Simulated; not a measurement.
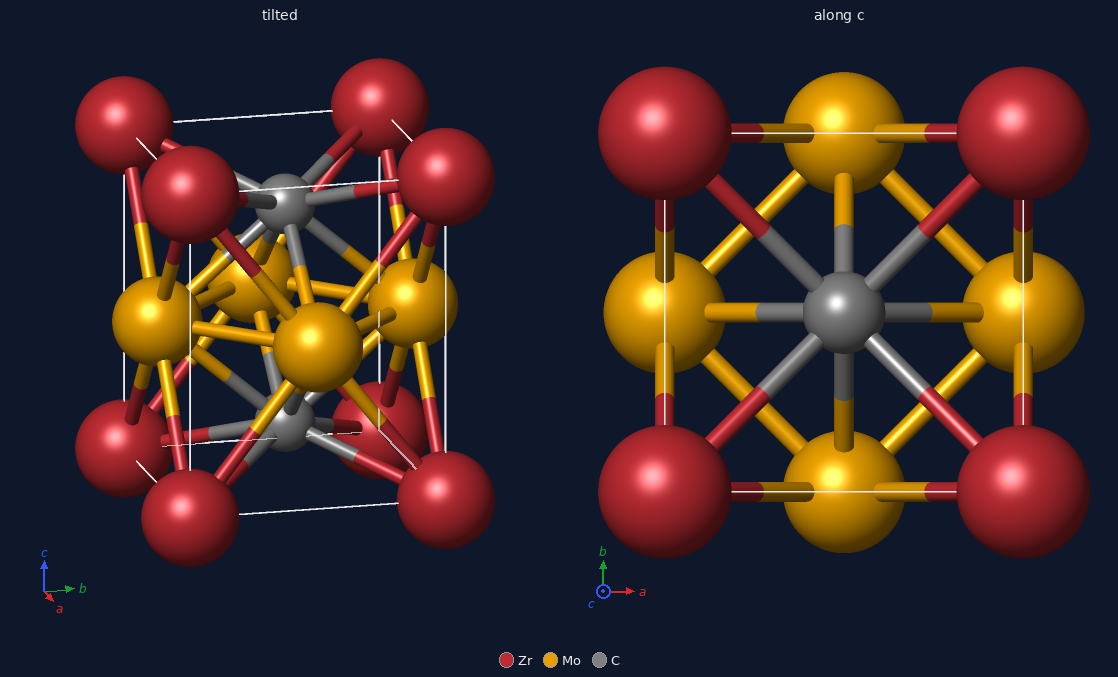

An orthographic ball-and-stick view of the structure, slightly off an axis and along the c axis. The conventional unit cell is drawn as a box. Cell: a = 3.63 Å, b = 3.63 Å, c = 4.61 Å, α = 90.00°, β = 90.00°, γ = 90.00°.

Provenance: a random cell made by a generator, so it need not be a real form of the compound. Earlier steps of the study, as a rule a relaxation of our own, may have changed the cell and positions, so they can lie some per cent off the listed ones. An electronic-structure calculation with the program was run on it.

Describe the crystal.

The stoichiometry is ZrMo2C2. Space group: P4/mmm (No. 123). Lattice: primitive tetragonal. It has 5 atoms to the cell (1 Zr, 2 Mo, 2 C). Each Zr has eight Mo and eight C (about 2.9 Å to Mo, 2.7 Å to C). About every Mo there are four Zr, four Mo and four C in a distorted cuboctahedral arrangement (about 2.9 Å to Zr, 2.6 Å to Mo, 2.4 Å to C). C is coordinated by four Zr, four Mo and one C (about 2.7 Å to Zr, 2.4 Å to Mo, 1.5 Å to C). Not all metal-metal contacts are counted. The bonds build a three-dimensional framework.

Computed with an electronic-structure code, DFT PBE, scalar-relativistic, plane waves, PAW. Settings: E_cut = 420 eV, k-grid 10×10×8, Gaussian smearing of 0.1 eV, no spin polarisation.

Classify it as metallic or gapped, with the value.

A metal: bands cross the Fermi level.

What net charge does each kind of atom have (Bader)?

Zr +1.53 e; Mo +0.38 e; C -1.14 e.

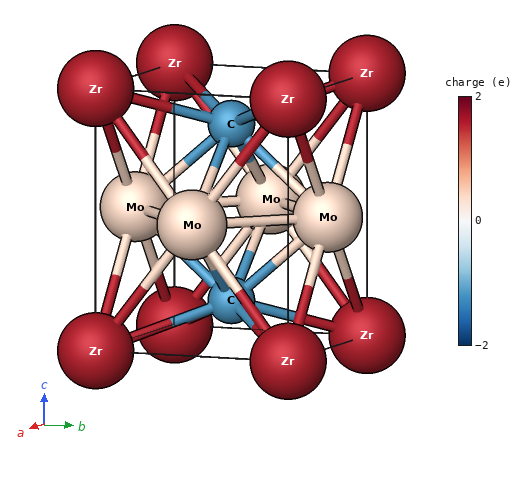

The atoms coloured by those charges. The run's cell of 5 atoms is drawn.

Does the calculation find this structure at rest?

Yes. All forces vanish to within 0.01 eV/Å. The pressure is 0.0 GPa, close to zero.

Cost: the PBE single point behind this (5 atoms in its input) took 65 s of wall time on one thread of Intel Xeon at 2.7 GHz, with a peak memory of 0.53 GiB. The command was `dft run input.yaml --threads 1 --pin off --max-ram 2560MiB --backend cpu --events-out ev --progress --plain --runs-dir out`. The host was shared, and the program was a development build.
